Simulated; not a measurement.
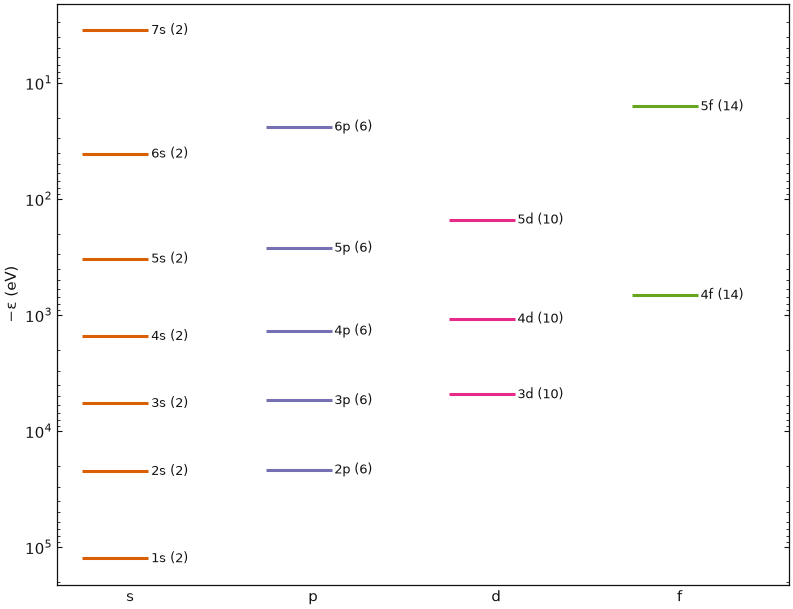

**Figure 1.** All occupied levels, on a logarithmic scale of binding energy, are drawn (occupations in brackets). The highest occupied level is 7s at −3.50 eV. The highest 5 occupied levels, from the top down, are 7s (−3.50 eV), 5f (−15.9 eV), 6p (−23.8 eV), 6s (−40.6 eV), 5d (−150.4 eV).

# Atomic calculation for No

System: a free No atom in the configuration [Rn] 5f14 7s2.
Method: non-relativistic Kohn-Sham, LDA (Slater exchange, Perdew-Wang correlation), spin-polarised, spherical densities, point nucleus (the in-house radial solver).

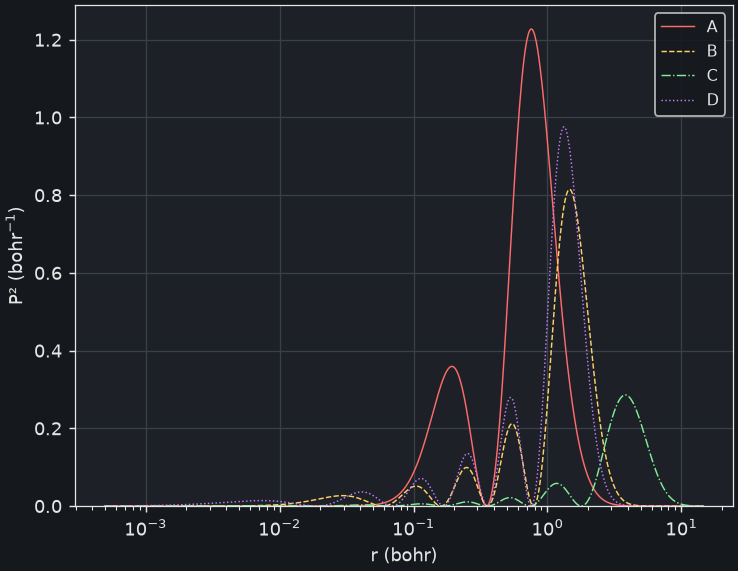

**Figure 2.** The radial probability densities P² of 6p, 5f, 7s and 6s. A is 5f; B is 6p; C is 7s; D is 6s. 5f: outer maximum at 0.757 bohr, ⟨r⟩ = 0.972 bohr, 1 node, eigenvalue −15.9 eV; 6s: outer maximum at 1.33 bohr, ⟨r⟩ = 1.49 bohr, 5 nodes, eigenvalue −40.6 eV; 6p: outer maximum at 1.46 bohr, ⟨r⟩ = 1.69 bohr, 4 nodes, eigenvalue −23.8 eV; 7s: outer maximum at 3.81 bohr, ⟨r⟩ = 4.49 bohr, 6 nodes, eigenvalue −3.50 eV.

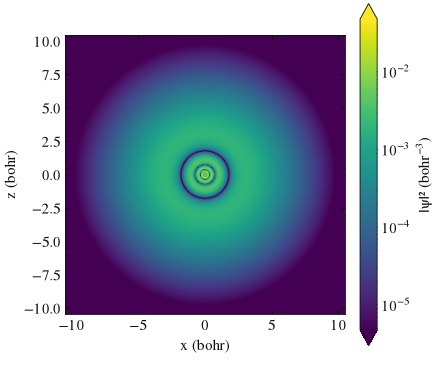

**Figure 3.** The 7s orbital. In the xz plane through the nucleus, the colour gives |ψ|² on a logarithmic scale. The radial function comes from the spherical calculation and is multiplied by a real spherical harmonic; the overall sign is chosen so that the largest lobe of P(r) is positive. It has no angular node and 6 radial nodes, at r = 0.0187, 0.0689, 0.167, 0.355, 0.739 and 1.79 bohr; only the outer 2 can be made out at this scale. The outermost maximum of P² lies at 3.81 bohr, ⟨r⟩ = 4.49 bohr, 90 % of the charge lies within 6.62 bohr, and the eigenvalue is −3.50 eV, with 2 electrons in the shell.

These pictures come from the run below.

### The input
```
Z 102
configuration [Rn] 5f14 7s2
relativity non-relativistic
functional lda,pw
spin polarised
nucleus point
```

Energies in input and log are in hartree, lengths in bohr.

### The program's output
```
1s      1   1.0000       -4571.31390594
2s      1   1.0000        -809.34867882
2p      1   3.0000        -785.97566758
3s      1   1.0000        -210.57363669
3p      1   3.0000        -198.82987489
3d      1   5.0000        -176.81192558
4s      1   1.0000         -55.62534920
4p      1   3.0000         -49.99823103
4d      1   5.0000         -39.42948784
4f      1   7.0000         -24.60923411
5s      1   1.0000         -11.99705647
5p      1   3.0000          -9.67318760
5d      1   5.0000          -5.52543049
5f      1   7.0000          -0.58440012
6s      1   1.0000          -1.49351254
6p      1   3.0000          -0.87377628
7s      1   1.0000          -0.12864425
1s      2   1.0000       -4571.31390594
2s      2   1.0000        -809.34867882
2p      2   3.0000        -785.97566758
3s      2   1.0000        -210.57363669
3p      2   3.0000        -198.82987489
3d      2   5.0000        -176.81192558
4s      2   1.0000         -55.62534920
4p      2   3.0000         -49.99823103
4d      2   5.0000         -39.42948784
4f      2   7.0000         -24.60923411
5s      2   1.0000         -11.99705647
5p      2   3.0000          -9.67318760
5d      2   5.0000          -5.52543049
5f      2   7.0000          -0.58440012
6s      2   1.0000          -1.49351254
6p      2   3.0000          -0.87377628
7s      2   1.0000          -0.12864425
Etot -32783.24145024233
Ekin 32775.08098212404
Encl -77838.4368371811
Eh 12785.556773470676
Exc -505.44236865594394
err 1.6047278680757158e-08
it 14
```

### Orbitals

```
orbital  occupation  energy (eV)  ⟨r⟩ (bohr)  outer maximum (bohr)
  1s up           1    −124391.8     0.01482               0.00984
1s down           1    −124391.8     0.01482               0.00984
  2s up           1     −22023.5     0.06178                0.0531
2s down           1     −22023.5     0.06178                0.0531
  2p up           3     −21387.5     0.05202                0.0410
2p down           3     −21387.5     0.05202                0.0410
  3s up           1      −5730.0      0.1526                 0.143
3s down           1      −5730.0      0.1526                 0.143
  3p up           3      −5410.4      0.1443                 0.133
3p down           3      −5410.4      0.1443                 0.133
  3d up           5      −4811.3      0.1245                 0.103
3d down           5      −4811.3      0.1245                 0.103
  4s up           1      −1513.6      0.3199                 0.307
4s down           1      −1513.6      0.3199                 0.307
  4p up           3      −1360.5      0.3176                 0.303
4p down           3      −1360.5      0.3176                 0.303
  4d up           5      −1072.9      0.3102                 0.289
4d down           5      −1072.9      0.3102                 0.289
  4f up           7     −669.651      0.2906                 0.240
4f down           7     −669.651      0.2906                 0.240
  5s up           1     −326.457      0.6426                 0.614
5s down           1     −326.457      0.6426                 0.614
  5p up           3     −263.221      0.6640                 0.627
5p down           3     −263.221      0.6640                 0.627
  5d up           5     −150.355      0.7212                 0.660
5d down           5     −150.355      0.7212                 0.660
  6s up           1      −40.641       1.486                  1.33
6s down           1      −40.641       1.486                  1.33
  6p up           3      −23.777       1.692                  1.46
6p down           3      −23.777       1.692                  1.46
  5f up           7      −15.902      0.9721                 0.757
5f down           7      −15.902      0.9721                 0.757
  7s up           1       −3.501       4.493                  3.81
7s down           1       −3.501       4.493                  3.81
```

### Slater integrals of the outer shells (hartree)

```csv
integral,value
"F0(7s,7s)",0.2009
"F0(7s,5f)",0.2614
"G3(7s,5f)",0.0075
"F0(7s,6p)",0.2526
"G1(7s,6p)",0.0151
"F0(7s,6s)",0.2552
"G0(7s,6s)",0.0084
"F0(5f,5f)",0.9381
"F2(5f,5f)",0.4655
"F4(5f,5f)",0.3047
"F6(5f,5f)",0.2242
"F0(5f,6p)",0.6334
"F2(5f,6p)",0.2412
"G2(5f,6p)",0.1257
```

### Results in brief

```tsv
quantity	value
outcome	converged
total energy	−32783.2415 hartree
kinetic energy	32775.0810 hartree
electron–nucleus energy	−77838.4368 hartree
Hartree energy	12785.5568 hartree
exchange–correlation energy	−505.442369 hartree
radius at density 0.001 e/bohr³	5.35 bohr
SCF iterations	14
hardware	1 CPU thread, shared host
wall time	0.52 s
```

### Remarks

Relativity is left out, which matters for an atom this heavy.
